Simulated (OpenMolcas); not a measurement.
# C2H6Te: excited-state calculation (part 1 of 4)

The run: excited-state calculation of C2H6Te, SMILES C[Te]C. Method and program: RASSCF/STO-3G (OpenMolcas 26.06).

The geometry comes from this level: PBE0-D4/def2-TZVP.

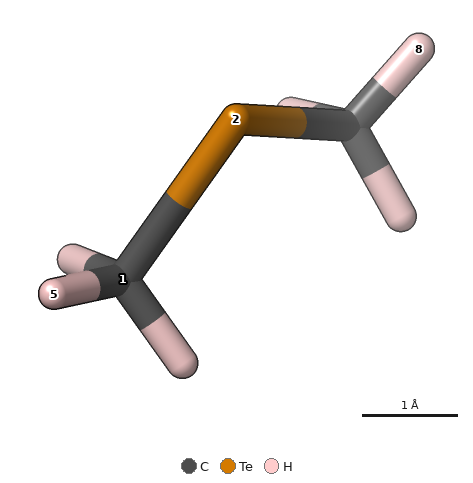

Figure 1. The structure (stick view, seen at a tilt; atoms are numbered from 1 in the order of the input). Bond lengths as drawn: C–H 1.09 Å and C–Te 2.14 Å.

**Input file**
```
&GATEWAY
Coord
9
angstrom
C       -0.777200       1.019100      -0.891200
Te       1.243600       0.371500      -0.646000
C        0.782100      -1.033900       0.895200
H       -1.399600       0.180000      -1.196200
H       -0.781500       1.778500      -1.672300
H       -1.141900       1.451600       0.038500
H        0.094100      -1.786500       0.514800
H        1.716500      -1.510400       1.189400
H        0.352600      -0.516200       1.750700
Basis=STO-3G
Group=NoSym
RICD
&SEWARD
&RASSCF
FileOrb=$CurrDir/step2.RasOrb
Spin=1
Nactel=2 1 1
Inactive=34
Ras1=1
Ras2=0
Ras3=3
CIRoot=3 3 1
OrbListing=NoCore
OrbAppear=Compact
```

Run on 1 thread of AMD EPYC (Zen 3), 192 GiB of memory available, shared host.

Command:
```bash
export MOLCAS_MEM=1860
pymolcas step8.input > step8.log
```

**What the program printed**
```
--- Start Module: gateway ---

                                              &GATEWAY

                       available to each process: 1.9 GB of memory, 1 thread

++    Symmetry information:
      ---------------------

                    Character Table for C1

                             E
                    a        1  x, y, xy, Rz, z, xz, Ry, yz, Rx, I
--

++    Basis set information:
      ----------------------

      Basis set label: C.STO-3G.........

      Electronic valence basis set:
      ------------------
      Associated Effective Charge   6.000000 au
      Associated Actual Charge      6.000000 au
      Nuclear Model: Point charge

      Shell  nPrim  nBasis  Cartesian Spherical Contaminant
         s       6       2        X
         p       3       1        X

      Basis set label: TE.STO-3G.........

      Electronic valence basis set:
      ------------------
      Associated Effective Charge  52.000000 au
      Associated Actual Charge     52.000000 au
      Nuclear Model: Point charge

      Shell  nPrim  nBasis  Cartesian Spherical Contaminant
         s      15       5        X
         p      12       4        X
         d       6       2                 X

      Basis set label: C.STO-3G.........

      Electronic valence basis set:
      ------------------
      Associated Effective Charge   6.000000 au
      Associated Actual Charge      6.000000 au
      Nuclear Model: Point charge

      Shell  nPrim  nBasis  Cartesian Spherical Contaminant
         s       6       2        X
         p       3       1        X

      Basis set label: H.STO-3G.........

      Electronic valence basis set:
      ------------------
      Associated Effective Charge   1.000000 au
      Associated Actual Charge      1.000000 au
      Nuclear Model: Point charge

      Shell  nPrim  nBasis  Cartesian Spherical Contaminant
         s       3       1        X
--

++    Molecular structure info:
      -------------------------

                    ************************************************
                    **** Cartesian Coordinates / bohr, angstrom ****
                    ************************************************

     Center  Label                x              y              z                     x              y              z
        1      C1              -1.468695       1.925820      -1.684124             -0.777200       1.019100      -0.891200
        2      TE2              2.350063       0.702033      -1.220763              1.243600       0.371500      -0.646000
        3      C3               1.477955      -1.953788       1.691683              0.782100      -1.033900       0.895200
        4      H4              -2.644861       0.340151      -2.260490             -1.399600       0.180000      -1.196200
        5      H5              -1.476821       3.360878      -3.160189             -0.781500       1.778500      -1.672300
        6      H6              -2.157878       2.743126       0.072754             -1.141900       1.451600       0.038500
        7      H7               0.177823      -3.375996       0.972831              0.094100      -1.786500       0.514800
        8      H8               3.243715      -2.854242       2.247640              1.716500      -1.510400       1.189400
        9      H9               0.666317      -0.975477       3.308344              0.352600      -0.516200       1.750700

                    ***************************************
                    *    InterNuclear Distances / bohr    *
                    ***************************************

               1 C1            2 TE2           3 C3            4 H4            5 H5            6 H6
    1 C1       0.000000
    2 TE2      4.036741        0.000000
    3 C3       5.927071        4.036868        0.000000
    4 H4       2.056675        5.114808        6.154627        0.000000
    5 H5       2.058695        5.047363        7.779269        3.361334        0.000000
    6 H6       2.056595        5.114762        6.156396        3.384594        3.361157        0.000000
    7 H7       6.154647        5.114763        2.056639        5.677293        8.074972        6.611301
    8 H8       7.779111        5.047329        2.058596        8.074820        9.495041        8.076997
    9 H9       6.156341        5.114865        2.056560        6.611103        8.077062        5.680944

               7 H7            8 H8            9 H9
    7 H7       0.000000
    8 H8       3.361109        0.000000
    9 H9       3.384633        3.361224        0.000000

                    *******************************************
                    *    InterNuclear Distances / angstrom    *
                    *******************************************

               1 C1            2 TE2           3 C3            4 H4            5 H5            6 H6
    1 C1       0.000000
    2 TE2      2.136151        0.000000
    3 C3       3.136471        2.136218        0.000000
    4 H4       1.088345        2.706640        3.256888        0.000000
    5 H5       1.089415        2.670949        4.116612        1.778741        0.000000
    6 H6       1.088303        2.706615        3.257825        1.791050        1.778648        0.000000
    7 H7       3.256899        2.706616        1.088327        3.004294        4.273091        3.498550
    8 H8       4.116528        2.670932        1.089362        4.273010        5.024559        4.274163
    9 H9       3.257795        2.706670        1.088285        3.498445        4.274197        3.006226

               7 H7            8 H8            9 H9
    7 H7       0.000000
    8 H8       1.778623        0.000000
    9 H9       1.791070        1.778683        0.000000

                    **************************************
                    *    Valence Bond Angles / degree    *
                    **************************************
                          Atom centers                 Phi
                      4 H4       1 C1       5 H5       109.53
                      4 H4       1 C1       6 H6       110.74
                      5 H5       1 C1       6 H6       109.52
                      7 H7       3 C3       8 H8       109.52
                      7 H7       3 C3       9 H9       110.75
                      8 H8       3 C3       9 H9       109.53
--

            Nuclear Potential Energy            247.89925647 au

--- Stop Module: gateway /rc=_RC_ALL_IS_WELL_ ---

--- Start Module: seward ---

                                              &SEWARD

                       available to each process: 1.9 GB of memory, 1 thread

               SEWARD will generate:
                  Multipole Moment integrals up to order  2
                  Kinetic Energy integrals
                  Nuclear Attraction integrals (point charge)
                  One-Electron Hamiltonian integrals
                  Velocity integrals
                  Orbital angular momentum around (  1.8955   0.5633  -0.9834 )
                  Velocity quadrupole around (  1.8955   0.5633  -0.9834 )
                  RI decomposed two-electron repulsion integrals stored Cholesky style
                   - acCD auxiliary basis
                   - CD Threshold:   1.00E-04

                   Integrals are discarded if absolute value <: 1.00E-14
                   Integral cutoff threshold is set to       <: 1.00E-16

            Nuclear Potential Energy            247.89925647 au

      Basis set specifications :
      Symmetry species         a
      Basis functions           43

--- Stop Module: seward /rc=_RC_ALL_IS_WELL_ ---
--- Module seward spent 1 second ---

--- Start Module: rasscf ---

                                              &RASSCF

                       available to each process: 1.9 GB of memory, 1 thread

      Header of the ONEINT file:
      --------------------------

      OrdInt status: non-squared

      Cartesian coordinates in angstrom:
      -----------------------------------------------------
      No.  Label        X            Y            Z
      -----------------------------------------------------
       1   C1        -0.77720000   1.01910000  -0.89120000
       2   TE2        1.24360000   0.37150000  -0.64600000
       3   C3         0.78210000  -1.03390000   0.89520000
       4   H4        -1.39960000   0.18000000  -1.19620000
       5   H5        -0.78150000   1.77850000  -1.67230000
       6   H6        -1.14190000   1.45160000   0.03850000
       7   H7         0.09410000  -1.78650000   0.51480000
       8   H8         1.71650000  -1.51040000   1.18940000
       9   H9         0.35260000  -0.51620000   1.75070000
      -----------------------------------------------------
      Nuclear repulsion energy =  247.89925647

++    Wave function specifications:
      -----------------------------

      Number of closed shell electrons          68
      Number of electrons in active shells       2
      Max number of holes in RAS1 space          1
      Max nr of electrons in RAS3 space          1
      Number of inactive orbitals               34
      Number of active orbitals                  4
      Number of secondary orbitals               5
      Spin quantum number                      0.0
      State symmetry                             1
--

++    Orbital specifications:
      -----------------------

      Symmetry species                           1
                                                 a
      Frozen orbitals                            0
      Inactive orbitals                         34
      Active orbitals                            4
      RAS1 orbitals                              1
      RAS2 orbitals                              0
      RAS3 orbitals                              3
      Secondary orbitals                         5
      Deleted orbitals                           0
      Number of basis functions                 43
--

++    CI expansion specifications:
      ----------------------------

      Number of CSFs                             4
      Number of spin combinations                4
      Number of determinants                     7
      Number of root(s) required                 3
      Root chosen for geometry opt.              3
      CI roots used                              1     2     3
      weights                                0.333 0.333 0.333
      highest root included in the CI            3
      max. size of the explicit Hamiltonian      4
--

++    Optimization specifications:
      ----------------------------

      RASSCF algorithm: LK RI/DF
      Maximum number of macro iterations       200
      Maximum number of SX iterations          100
      Threshold for RASSCF energy            1.000E-08
      Threshold for max MO rotation          1.000E-01
      Threshold for max BLB element          1.000E-04
      Level shift parameter                  5.000E-01
      Make Quasi-Newton update
--

      The MO-coefficients are taken from the file:
      step2.RasOrb
      Title: RASSCF average (pseudo-natural) orbitals

      Total molecular charge    0.00

      ************************************************************************************************************************
      *                                            Wave function control section                                             *
      ************************************************************************************************************************

                                         RASSCF iterations: Energy and convergence statistics
                                         ----------------------------------------------------
```

The OpenMolcas run behind this (9 atoms in its input) took 6 s on one thread of AMD EPYC 7R43 (Zen 3). The machine was shared with other jobs.
